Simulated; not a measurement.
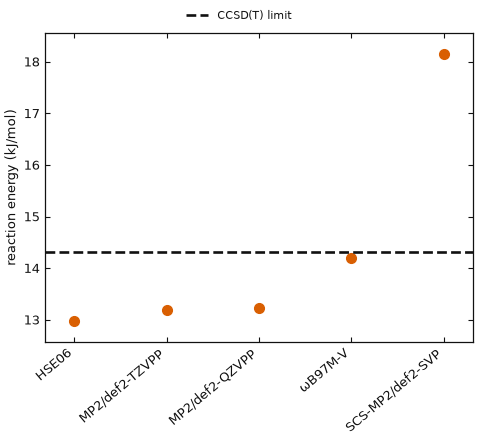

Electronic reaction energy of GeSiNH₅O ([NH2][Ge][O][SiH3]) [singlet] + CH₄O (CO) → CH₅GeNO (C[O][Ge][NH2]) [singlet] + SiH₄O (O[SiH3]) (SMILES in brackets) at several levels (functionals in def2-TZVPP unless a basis is named), isolated molecules at PBE0-D4 triple-zeta geometries, minima by their frequencies, no zero-point or thermal terms. The line is frozen-core CCSD(T) at the basis limit (MP2 extrapolated from triple and quadruple zeta, plus CCSD(T) less MP2 in a smaller set). No dispersion term is added to HSE06. The distance of MP2/def2-TZVPP, MP2/def2-QZVPP and SCS-MP2/def2-SVP to the limit includes basis error.

> What do zero-point energy and temperature add?

Zero-point change −1.7 kJ/mol; at 298.15 K and 1 bar the CCSD(T) limit plus thermal terms gives an enthalpy of reaction of 12.1 and a free energy of 13.8 kJ/mol (harmonic PBE0-D4 modes, ideal gas).

> What range do the values span, the line included?

From 13.0 kJ/mol (HSE06) to 18.1 kJ/mol (SCS-MP2/def2-SVP).

Caveats: no scalar relativity up to krypton; outer-core shells are correlated without core-valence functions, which makes the correlated values less sure; one conformer of each flexible molecule.
